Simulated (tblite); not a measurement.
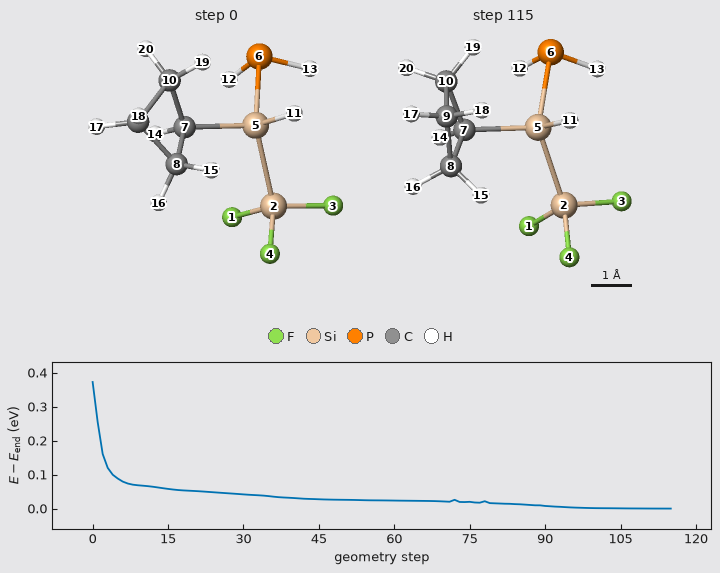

First and last geometry of a relaxation of C$_{4}$H$_{10}$F$_{3}$PSi$_{2}$, with the history of the run. Style: ball-and-stick. Shown from a free direction.

Level of theory: tblite 0.8.0, GFN2-xTB geometry optimisation, gas phase. 

> Read the history and describe the run.

It converged. The largest move after the best rigid fit is that of H18, 1.46 Å. By element the largest moves are H 1.46 Å, C 0.57 Å, P 0.37 Å, F 0.35 Å, Si 0.16 Å. Among the contacts that change: P6–H13 1.421 → 1.387 Å, Si2–F3 1.624 → 1.592 Å, Si2–Si5 2.319 → 2.289 Å, P6–H12 1.412 → 1.389 Å. Bond angles that change, for instance: F4–Si2–Si5 110.5° → 118.5°, F1–Si2–F4 108.8° → 102.0°, F1–Si2–F3 108.2° → 101.7°. Among other motions, torsion angles change about C8–C9 by about 45°, C7–C8 by about 45°, C9–C10 by about 45°. The energy falls by 0.373 eV in 115 geometry steps. The run took 2.3 s on 1 thread of Arm Neoverse N1, on a shared host.
